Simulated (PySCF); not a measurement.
**C3H14OSi3: density, localisation and related maps**

```xyz
21

C    -3.0538   -0.3179   -0.3207
C    -1.6216   -0.7063    0.0381
Si   -0.4665    0.7552    0.1903
O    -0.4673    1.4939   -1.3104
C     1.2829    0.2407    0.6801
Si    2.4393    1.7236    0.7394
Si    1.9691   -1.1534   -0.3885
H    -3.5017    0.3284    0.4511
H    -3.7023   -1.2015   -0.4270
H    -3.0853    0.2375   -1.2703
H    -1.5894   -1.2651    0.9905
H    -1.2047   -1.3888   -0.7235
H    -0.9651    1.7127    1.2337
H    -0.0010    2.3303   -1.3934
H     1.2168   -0.1424    1.7174
H     3.8092    1.3370    1.1959
H     1.9016    2.7725    1.6616
H     2.5599    2.3336   -0.6239
H     1.2227   -2.4248   -0.1371
H     1.8430   -0.8017   -1.8348
H     3.4146   -1.3951   -0.0849
```

Geometry: PBE0-D3(BJ)/def2-SVP.

Theory: PBE0/pcSseg-1, SCF density, gas phase, non-relativistic in PySCF 2.14.0.

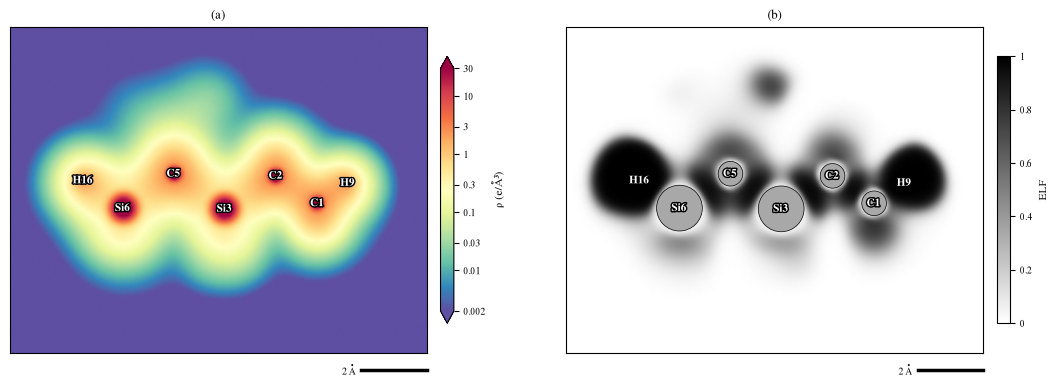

Figure 1. (a) total electron density; (b) electron localisation function on the plane of atoms C5, Si6 and H16. Grey discs cover the atomic cores in the ELF map.

Read the bonding off the picture.

Answer.
- The section cuts through C, Si and H sites.
- C–C (1.53 Å): ρ at the midpoint is about 1.6 e/Å³; the ELF peaks at about 0.95 between the atoms, as expected for a shared electron pair.
- C–Si (1.87 Å): the density is about 0.99 e/Å³ at the midpoint; the ELF peaks at about 0.95 between the atoms, as expected for a shared electron pair.
- C–H (1.10 Å): the density is about 1.9 e/Å³ at the midpoint; the ELF climbs to about 1 towards the hydrogen, as it does in any bond to H (an ordinary covalent bond to hydrogen).
- Si–H (1.49 Å): ρ at the midpoint is about 0.78 e/Å³; the ELF climbs to about 1 towards the hydrogen.

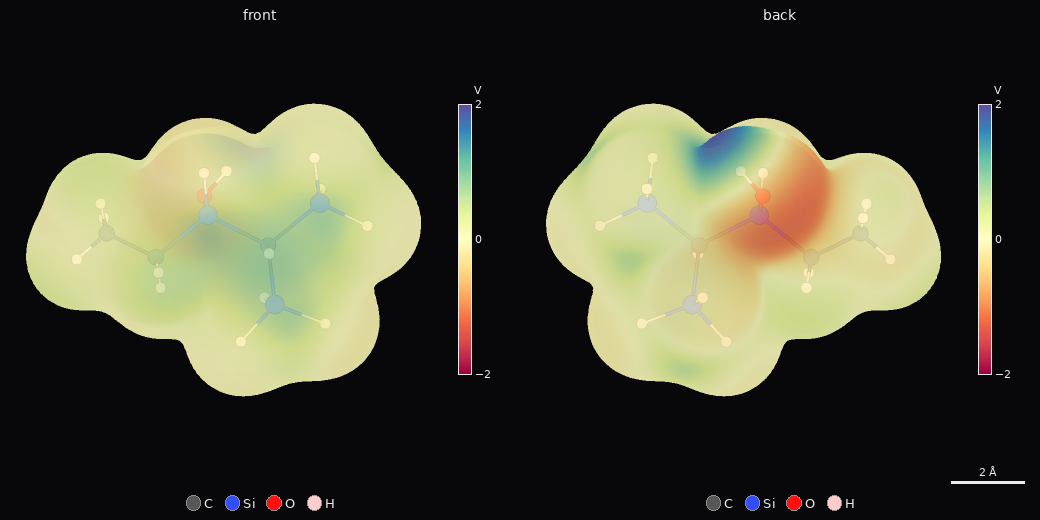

Figure 2. The molecular electrostatic potential painted on the density surface at 0.001 e/bohr³, seen from the front and from behind; the colour scale runs from red (negative) to blue (positive).

Where is the surface potential most negative and most positive?

Answer. The most negative region (about −1.3 V, or −30 kcal/mol for a unit charge) lies over O4, the most positive (about +1.8 V, or +42 kcal/mol for a unit charge) over H14. O4 is a likely acceptor of a hydrogen bond.

Time and hardware: the PBE0/pcSseg-1 NMR shielding run behind this (21 atoms in its input) needed 92 s of wall time on one thread of Arm Neoverse N1, with a peak memory of 1.1 GiB. The host was shared with other jobs, which can slow a run.
